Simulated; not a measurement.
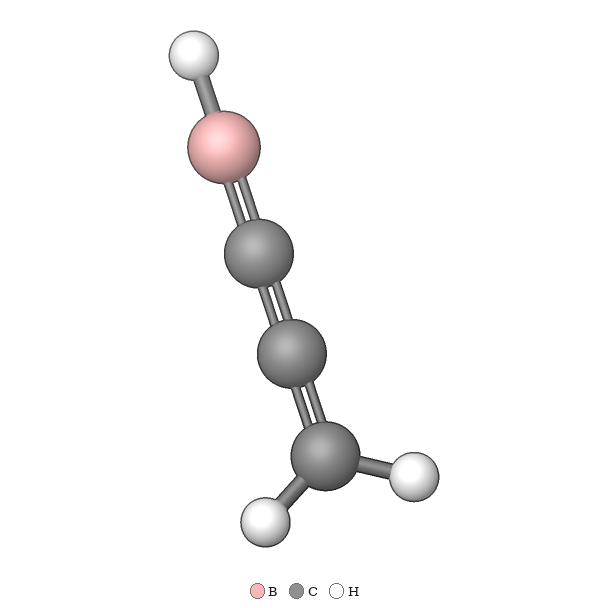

The geometry was computed by an optimisation with PBE0-D4/def2-TZVP. No frequency run is at hand to confirm it as a minimum. Properties computed with RKS PBE0-D4/def2-TZVPP.

### Estimate the LUMO energy (Kohn–Sham orbital).

−2.50 eV.

### Estimate the dispersion correction.

−8.8 kJ/mol.

### Estimate the HOMO energy (Kohn–Sham orbital).

−6.25 eV.

Timing: the PBE0-D4/def2-TZVPP run behind this (7 atoms in its input) took 1.4 s of wall time on 2 threads of Arm Neoverse V2. The host was shared, so the time is rough. The program was a development build.
